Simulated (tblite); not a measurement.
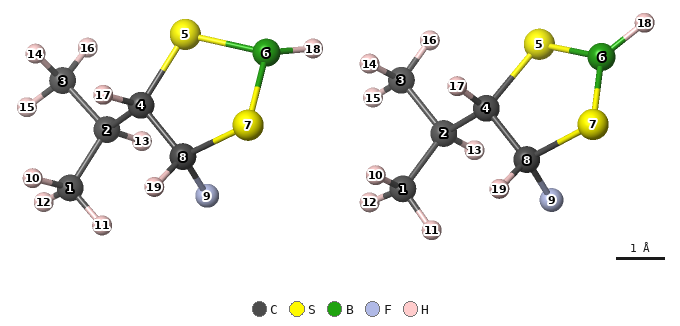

Two geometries of C5H10BFS2, drawn at one scale. One is the start of a relaxation, the other its converged end. The picture is a ball-and-stick view, seen at a tilt.

The calculation used GFN2-xTB geometry optimisation, gas phase (tblite 0.8.0). 

**Which one is relaxed?**

The right one is the relaxed one. The atom that moves furthest after the best rigid fit is H18 (0.92 Å). By element the largest moves are H 0.92 Å, S 0.62 Å, C 0.24 Å, B 0.14 Å, F 0.13 Å. Among the contacts that change: S5–B6 1.882 → 1.763 Å, B6–S7 1.896 → 1.781 Å, C4–S5 1.788 → 1.857 Å, S7–C8 1.783 → 1.838 Å. Bond angles that change, for instance: S5–B6–S7 100.6° → 115.8°, C4–S5–B6 103.7° → 96.8°, C2–C4–C8 108.1° → 113.4°. Groups turn about C2–C3 by about 25°, C4–S5 by about 20°. After 72 geometry steps the energy has fallen by 135.3 kJ/mol.

The GFN2-xTB geometry optimisation behind this (19 atoms in its input) took 0.61 s on one thread of Arm Neoverse V1, with a peak memory of 0.18 GiB. The host was shared, so the time is rough.
